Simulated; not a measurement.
# Barriers and T(E) in SiC/MgB2, part 5 of 5

Is SiC/MgB2 a contact for electrons or for holes? The semiconductor is SiC zinc blende(111), undoped, with its far face capped by hydrogen, and the metal is MgB2 AlB2(0001), in direct contact. After relaxation the nearest pair at the metal is Mg–Si at 3.01 Å, at a slant. The common net has a side of 3.097 Å, which strains the semiconductor by +0.0 % and the metal by +0.9 %, against typed lattice constants near PBE's. The first steps treat the bulk crystals alone.

PBE DFT, plane waves, PAW files (the session's first sound run).

So far. Step 6 (T(E) from the semiconductor into the metal, atomic …): The semiconductor's channels close between -0.50 and +0.90 eV. In the worse lead the potential repeats within 18 meV, which the program lets pass. Step 7 (The contact's transmission, atomic planes in the …): The semiconductor's channels close between -0.50 and +0.90 eV. In the worse lead the potential repeats within 18 meV, which the program lets pass.

### Step 9. The first cell with another functional, cutoff 500 eV

This step: r2SCAN DFT, plane waves, PAW files; ballistic transmission by layer matching between semi-infinite leads.

System of this step: SiC/MgB2. The cell holds 49 atoms: 13 C, 13 Si, 8 Mg, 14 B and 1 H. Its edges and angles: a = 3.097 Å, b = 3.097 Å, c = 87.097 Å, α = 90.0°, β = 90.0°, γ = 120.0°. Regions: left electrode, 20 atoms (10 C and 10 Si); barrier, 6 atoms (3 C and 3 Si); right electrode, 22 atoms (8 Mg and 14 B). Vacuum lies along c.

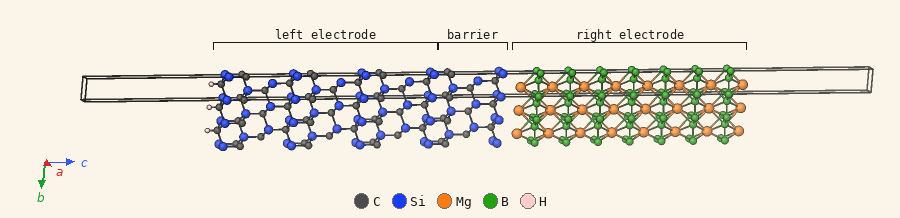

The cell of this step (carbon dark grey, silicon blue, magnesium orange, boron green, hydrogen pink). Bonds to atoms that aren't drawn are left out. 1×3×1 cells are drawn. Some periodic images of atoms are drawn too.

r2SCAN opens the gap somewhat, so the first cell is run again with it to see how the barriers share the change.

File input.yaml:

```yaml
crystal:
  lattice:
    - [3.097, 0.0, 0.0]
    - [-1.5485, 2.6820806755, 0.0]
    - [0.0, 0.0, 87.0974358551]
  atoms:
    - { symbol: C, position: [0.66666667, 0.33333333, 0.1733690533] }
    - { symbol: Si, position: [0.0, 0.0, 0.1806265498] }
    - { symbol: C, position: [0.0, 0.0, 0.2024017384] }
    - { symbol: Si, position: [0.33333333, 0.66666667, 0.2096592349] }
    - { symbol: C, position: [0.33333333, 0.66666667, 0.2314344236] }
    - { symbol: Si, position: [0.66666667, 0.33333333, 0.2386919201] }
    - { symbol: C, position: [0.66666667, 0.33333333, 0.2604671087] }
    - { symbol: Si, position: [0.0, 0.0, 0.2677246052] }
    - { symbol: C, position: [0.0, 0.0, 0.2894997938] }
    - { symbol: Si, position: [0.33333333, 0.66666667, 0.2967572903] }
    - { symbol: C, position: [0.33333333, 0.66666667, 0.318532479] }
    - { symbol: Si, position: [0.66666667, 0.33333333, 0.3257899755] }
    - { symbol: C, position: [0.66666667, 0.33333333, 0.3475651641] }
    - { symbol: Si, position: [0.0, 0.0, 0.3548226606] }
    - { symbol: C, position: [0.0, 0.0, 0.3765978492] }
    - { symbol: Si, position: [0.33333333, 0.66666667, 0.3838553457] }
    - { symbol: C, position: [0.33333333, 0.66666667, 0.4056305343] }
    - { symbol: Si, position: [0.66666667, 0.33333333, 0.4128880308] }
    - { symbol: C, position: [0.66666667, 0.33333333, 0.4346514232] }
    - { symbol: Si, position: [0.0, 0.0, 0.4419142092] }
    - { symbol: C, position: [0.0, 0.0, 0.4636779303] }
    - { symbol: Si, position: [0.33333333, 0.66666667, 0.4709414983] }
    - { symbol: C, position: [0.33333333, 0.66666667, 0.4927112631] }
    - { symbol: Si, position: [0.66666667, 0.33333333, 0.4999541969] }
    - { symbol: C, position: [0.66666667, 0.33333333, 0.5217042485] }
    - { symbol: Si, position: [0.0, 0.0, 0.5292875275] }
    - { symbol: Mg, position: [0.33333333, 0.66666667, 0.5570749195] }
    - { symbol: B, position: [0.66666667, 0.33333333, 0.5771103094] }
    - { symbol: B, position: [0.0, 0.0, 0.5772389184] }
    - { symbol: Mg, position: [0.33333333, 0.66666667, 0.5972029525] }
    - { symbol: B, position: [0.66666667, 0.33333333, 0.6173744131] }
    - { symbol: B, position: [0.0, 0.0, 0.6173744131] }
    - { symbol: Mg, position: [0.33333333, 0.66666667, 0.6375458738] }
    - { symbol: B, position: [0.66666667, 0.33333333, 0.6577173344] }
    - { symbol: B, position: [0.0, 0.0, 0.6577173344] }
    - { symbol: Mg, position: [0.33333333, 0.66666667, 0.6778887951] }
    - { symbol: B, position: [0.66666667, 0.33333333, 0.6980602558] }
    - { symbol: B, position: [0.0, 0.0, 0.6980602558] }
    - { symbol: Mg, position: [0.33333333, 0.66666667, 0.7182317164] }
    - { symbol: B, position: [0.66666667, 0.33333333, 0.7384031771] }
    - { symbol: B, position: [0.0, 0.0, 0.7384031771] }
    - { symbol: Mg, position: [0.33333333, 0.66666667, 0.7585746377] }
    - { symbol: B, position: [0.66666667, 0.33333333, 0.7787460984] }
    - { symbol: B, position: [0.0, 0.0, 0.7787460984] }
    - { symbol: Mg, position: [0.33333333, 0.66666667, 0.7989175591] }
    - { symbol: B, position: [0.66666667, 0.33333333, 0.8190890197] }
    - { symbol: B, position: [0.0, 0.0, 0.8190890197] }
    - { symbol: Mg, position: [0.33333333, 0.66666667, 0.8392604804] }
    - { symbol: H, position: [0.66666667, 0.33333333, 0.1607395196] }
kpoints:
  mp_grid: { grid: [12, 12, 1] }
scf:
  occupations: { method: fermi_dirac, width: 0.1 }
  max_iter: 150
hamiltonian:
  xc: r2scan
efield:
  axis: 3
  dipole_correction: true
output:
  transmission:
    kmesh: [18, 18]
    e_range: [-2.5, 2.5]
    de: 0.05
    leads: [[8, 10], [36, 39]]
  dos: { projected: true, e_range: [-6, 5], de: 0.05 }
  write_potential: true
  write_density: true
  volumetric_format: npy
```

Started as:

```sh
$ dft run input.yaml --threads 4 --pin off --max-ram 12288MiB --backend cpu --events-out ev --progress --plain --runs-dir out
```

Numbers of over 12 decimals in the logs are rounded to 6 here.

What it wrote:

```text
[...]
Crystal: 49 atoms, lattice volume = 723.466 Å³
Basis set: ecut = 500 eV, 18485 PW (Γ), exchange–correlation on 96×96×2560 points (64 copies of the dense FFT grid, shifted against one another)
Bands: 163, of which v1, the nominal top of the filled ones, is band 114 counted from 1 (113 counted from 0)
Symmetry: 6 space group operations
[...]
k-points: 19 of 144 (time reversal used)
[...]
SCF iter   1: F=—  HF=-29208.117637 eV  |F-HF|=—  |Δ(HF+E_count)|=         —  Δρ=5.83e-3  dr2=2.06e0  dr2_τ=3.92e0  ethr=1.77e-3  p=-0.079 e·Å  D=-1.99e-2 V/Å  ΔV_dip=1.73 eV  dr2_dipole=1.87e-1  V_vac-E_F(+/−)=3.71/1.98 eV  ⟨swp⟩=8.5  Hψ=16406  notcnv=0  defer=428
[...]
SCF iter  17: F=-29208.991993 eV  HF=-29208.991993 eV  |F-HF|=2.52e-8  |Δ(HF+E_count)|=   1.73e-8  Δρ=1.33e-6  dr2=4.59e-8  dr2_τ=2.73e-10  ethr=4.41e-11  p=-0.023 e·Å  D=-5.80e-3 V/Å  ΔV_dip=0.51 eV  dr2_dipole=1.53e-10  V_vac-E_F(+/−)=4.35/3.85 eV  ⟨swp⟩=24.2  Hψ=20607  notcnv=0
SCF 1 converged in 17 iterations: F = -29208.991993 eV  dr2 = 4.59e-8
[...]
transmission: 174 of 1739 steps passed
transmission: 350 of 1739 steps passed
[...]
transmission: 1739 of 1739 steps passed
[...]
SCF converged after 17 iterations
Free energy (F): -29208.991993 eV
[...]
Internal energy: -29208.815627 eV  (E = F + TS)
E sigma→0 (E₀):  -29208.903810 eV
Entropy (-TS):   -0.176366 eV (-3.599 meV/atom)
Fermi energy:    5.187155 eV
Dipole field:    D = -0.005811 V/Å  (p = -0.023233 e·Å, saw-weighted, corrected)
Work function:   Φ+ = 4.3530 eV   Φ− = 3.8468 eV
[...]
--- Band table (eV; the first three rows and the last of 19) ---
  k-point 0: bands = [... 110 lower, 5.8903, 5.8903, 5.9484, 5.9484, 7.5861, 8.1910, 8.7875, 8.8582, ... 45 higher]
  k-point 1: bands = [... 110 lower, 5.3966, 5.4952, 5.5753, 5.6315, 7.6880, 8.2883, 8.9164, 8.9575, ... 45 higher]
  k-point 2: bands = [... 110 lower, 4.7214, 4.8146, 4.8894, 4.9420, 7.9935, 8.5614, 9.2317, 9.2821, ... 45 higher]
  k-point 18: bands = [... 110 lower, 3.9365, 4.2862, 4.5494, 4.8518, 5.2908, 5.5004, 6.0785, 6.2128, ... 45 higher]
--- Transmission ---
  basis      : 85 plane waves across, 47 finite elements along
  points     : 37, standing for a mesh of 18 x 18
[...]
channels       : 0.000000e0 a spin
[...]
slowest decay  : 0.1567 /Å at (0.0000, 0.0000)
[...]
channels       : 7.901235e-1 a spin
[...]
slowest decay  : 0.1191 /Å at (0.3333, 0.1111)
  junction   : crystal 0 to crystal 1, 31.54 to 59.34 Å
    transmission   : 0.000000e0 a spin
[...]
```

Elapsed: 5 min, on 4 threads of Intel Xeon Platinum 8488C (Sapphire Rapids), shared host; peak memory 6 GiB; 19 min of CPU time.

This step gave:

```
free energy                      : -29208.9920 eV
Fermi energy                     : 5.187 eV
potential step in the lower lead : 9.2 meV
potential step in the upper lead : 19.6 meV
work function, upper face        : 4.353 eV
work function, lower face        : 3.847 eV
dipole moment                    : -0.02323 e·Å
dipole field                     : -0.005811 V/Å
```

One spin. Table of transmission, zone mean by energy, zero at the Fermi level:

```csv
energy (eV),"transmission, zone mean"
-2.5000,0.337
-2.2500,0.279
-2.0000,0.229
-1.7500,0.167
-1.5000,0.0742
-1.2500,0.0168
-1.0000,0.00399
-0.7500,7.5e-6
-0.5000,0
-0.2500,0
0.0000,0
0.2500,0
0.5000,0
0.7500,0
1.0000,0
1.2500,6.7e-4
1.5000,0.0338
1.7500,0.0975
2.0000,0.158
2.2500,0.181
2.5000,0.234
```

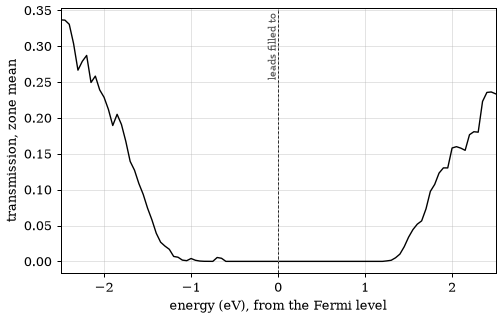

Transmission, zone mean against energy.

One spin. Table of open channels, zone mean by energy, zero at the Fermi level:

| energy (eV) | lower lead | upper lead |
| --- | --- | --- |
| -2.500 | 1.67 | 0.991 |
| -2.000 | 1.41 | 0.994 |
| -1.500 | 0.935 | 0.762 |
| -1.000 | 0.435 | 0.846 |
| -0.500 | 0 | 0.827 |
| 0.000 | 0 | 0.790 |
| 0.500 | 0 | 0.639 |
| 1.000 | 0 | 0.596 |
| 1.500 | 0.0648 | 0.596 |
| 2.000 | 0.176 | 0.620 |
| 2.500 | 0.306 | 0.753 |

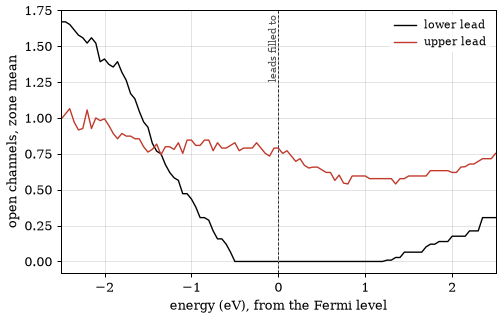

Open channels, zone mean against energy.

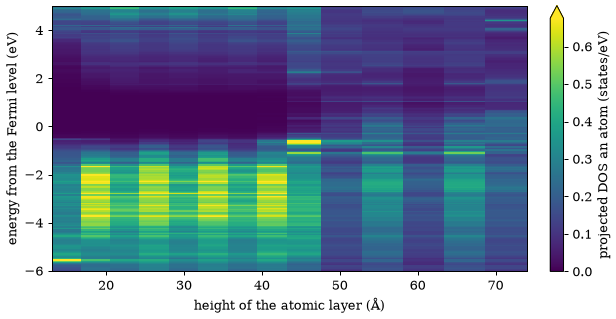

Projected DOS an atom over height of the atomic layer and energy from the Fermi level. Layers: H C Si C Si C Si C Si C Si C Si C Si C Si C Si C Si C Si C Si C Si Mg B2 Mg B2 Mg B2 Mg B2 Mg B2 Mg B2 Mg B2 Mg; projections on atoms miss part of the total, and the computed bands can run out at the top of the range; a column is the mean of 3 neighbouring layers, the last of those left over.

The semiconductor's channels close between -0.55 and +1.25 eV. In the worse lead the potential repeats within 20 meV, which the program lets pass.

### Step 10. A repeat with changed settings

This step: PBE DFT, plane waves, PAW files; ballistic transmission by layer matching between semi-infinite leads; changed: basis.ecutwfc = "300 eV".

It is meant to test whether the cutoff is converged. Where the input is shown as a difference, that is against the step before, not the twin.

Changes to input.yaml since step 9:

```diff
@@ -61,3 +61,3 @@
 hamiltonian:
-  xc: r2scan
+  xc: pbe
 efield:
@@ -75 +75,3 @@
   volumetric_format: npy
+basis:
+  ecutwfc: "300 eV"
```

What it wrote:

```text
Warning: basis.ecutwfc = 300 eV is below the records' recommended 420 eV, and the density's cutoff is lower with it unless basis.ecutrho_ratio is high enough to keep the records' density cutoff: compare with a run at a higher cutoff
[...]
Crystal: 49 atoms, lattice volume = 723.466 Å³
Basis set: ecut = 300 eV, 8761 PW (Γ)
Bands: 163, of which v1, the nominal top of the filled ones, is band 114 counted from 1 (113 counted from 0)
Symmetry: 6 space group operations
[...]
k-points: 19 of 144 (time reversal used)
[...]
SCF iter   1: F=—  HF=-29121.451660 eV  |F-HF|=—  |Δ(HF+E_count)|=         —  Δρ=5.40e-3  dr2=3.41e0  ethr=1.77e-3  p=-0.079 e·Å  D=-1.99e-2 V/Å  ΔV_dip=1.73 eV  dr2_dipole=8.00e-1  V_vac-E_F(+/−)=3.70/1.97 eV  ⟨swp⟩=8.3  Hψ=16176  notcnv=0  defer=358
[...]
SCF iter  16: F=-29121.367821 eV  HF=-29121.367821 eV  |F-HF|=1.64e-8  |Δ(HF+E_count)|=   2.47e-9  Δρ=7.54e-7  dr2=2.05e-8  ethr=4.41e-11  p=-0.025 e·Å  D=-6.28e-3 V/Å  ΔV_dip=0.55 eV  dr2_dipole=5.89e-10  V_vac-E_F(+/−)=4.25/3.71 eV  ⟨swp⟩=24.7  Hψ=17301  notcnv=0
SCF 1 converged in 16 iterations: F = -29121.367821 eV  dr2 = 2.05e-8
[...]
transmission: 211 of 2109 steps passed
transmission: 422 of 2109 steps passed
[...]
transmission: 2109 of 2109 steps passed
[...]
SCF converged after 16 iterations
Free energy (F): -29121.367821 eV
[...]
Internal energy: -29121.178911 eV  (E = F + TS)
E sigma→0 (E₀):  -29121.273366 eV
Entropy (-TS):   -0.188909 eV (-3.855 meV/atom)
Fermi energy:    5.251763 eV
Dipole field:    D = -0.006267 V/Å  (p = -0.025055 e·Å, saw-weighted, corrected)
Work function:   Φ+ = 4.2520 eV   Φ− = 3.7062 eV
[...]
--- Band table (eV; the first three rows and the last of 19) ---
  k-point 0: bands = [... 110 lower, 5.9254, 5.9254, 5.9742, 5.9742, 7.3404, 7.9508, 8.2172, 8.5665, ... 45 higher]
  k-point 1: bands = [... 110 lower, 5.4652, 5.5579, 5.6340, 5.6836, 7.4409, 8.0468, 8.3423, 8.6667, ... 45 higher]
  k-point 2: bands = [... 110 lower, 4.8369, 4.9251, 4.9972, 5.0442, 7.7413, 8.3140, 8.6978, 8.9416, ... 45 higher]
  k-point 18: bands = [... 110 lower, 4.0746, 4.4178, 4.6570, 4.9453, 5.3603, 5.5509, 6.1067, 6.2321, ... 45 higher]
--- Transmission ---
  basis      : 55 plane waves across, 57 finite elements along
  points     : 37, standing for a mesh of 18 x 18
[...]
channels       : 0.000000e0 a spin
[...]
slowest decay  : 0.1586 /Å at (0.0000, 0.0000)
[...]
channels       : 7.901235e-1 a spin
[...]
slowest decay  : 0.1149 /Å at (0.3333, 0.1111)
  junction   : crystal 0 to crystal 1, 31.54 to 59.34 Å
    transmission   : 0.000000e0 a spin
[...]
```

Wall time 2.1 min (4 threads); peak memory 2.6 GiB.

This number moved little. The mean transmission between -2.50 and +2.50 eV is 0.101 against 0.103 in the twin: a change of -2 %, at 0.68 times the CPU time.

Side by side:

```
                              quantity    this run   sound run  difference
                      free energy (eV)   -29121.37   -29124.09        2.72
                     Fermi energy (eV)      5.2518      5.2455     0.00629
potential step in the lower lead (meV)        12.2        12.3      -0.100
potential step in the upper lead (meV)        17.9          18      -0.100
        work function, upper face (eV)      4.2520      4.2542    -0.00217
        work function, lower face (eV)      3.7062      3.6933      0.0129
                   dipole moment (e·Å)   -0.025055   -0.025750      6.9e-4
                    dipole field (V/Å)  -0.0062668  -0.0064405      1.7e-4
```

### Step 11. Summary of results

| Quantity | Value |
| --- | --- |
| valence edge of the semiconductor lead against the Fermi level, 6 planes | -0.50 eV |
| conduction edge of the semiconductor lead against the Fermi level, 6 planes | +0.95 eV |
| valence edge of the semiconductor lead against the Fermi level, 10 planes | -0.50 eV |
| conduction edge of the semiconductor lead against the Fermi level, 10 planes | +0.90 eV |
| valence edge of the semiconductor lead against the Fermi level, 14 planes | -0.50 eV |
| conduction edge of the semiconductor lead against the Fermi level, 14 planes | +0.90 eV |
| valence edge of the semiconductor lead against the Fermi level, r2SCAN | -0.55 eV |
| conduction edge of the semiconductor lead against the Fermi level, r2SCAN | +1.25 eV |

The metal's Fermi level lies in the gap of the semiconductor, 0.95 eV under the first conduction channel and 0.50 eV over the last valence one, as read in the lead, away from the contact; bands can bend on the way there. The edges are read from the typed mesh and energy grid, to 0.05 eV at best. Adding 8 atomic planes to the layer under the metal moves the conduction edge by -0.05 eV, about one grid step or less. r2SCAN moves the edges to -0.55 and +1.25 eV, 1.80 eV apart on the grid against 1.45 eV. The semiconductor is undoped and only a few nanometres thick, with its far face capped by hydrogen. A semilocal functional narrows gaps, and the two barriers add up to the gap, so their sum is too small. No spin-orbit coupling, phonons, disorder or image charges enter; the interfaces are ordered, one cell wide and lattice-matched by strain. Semilocal gaps are too small, which can bring a band edge of the barrier nearer to the Fermi level than it is.

[Logs are printed without paths, hosts, clocks, repeated set-up lines and the standing remarks that a program may print on its own settings, such as how far it seeks lower states.]

[Hosts, paths, dates, database ids (printed as entryN), source tags and the programs' standing remarks are cut or masked in the printed files.]
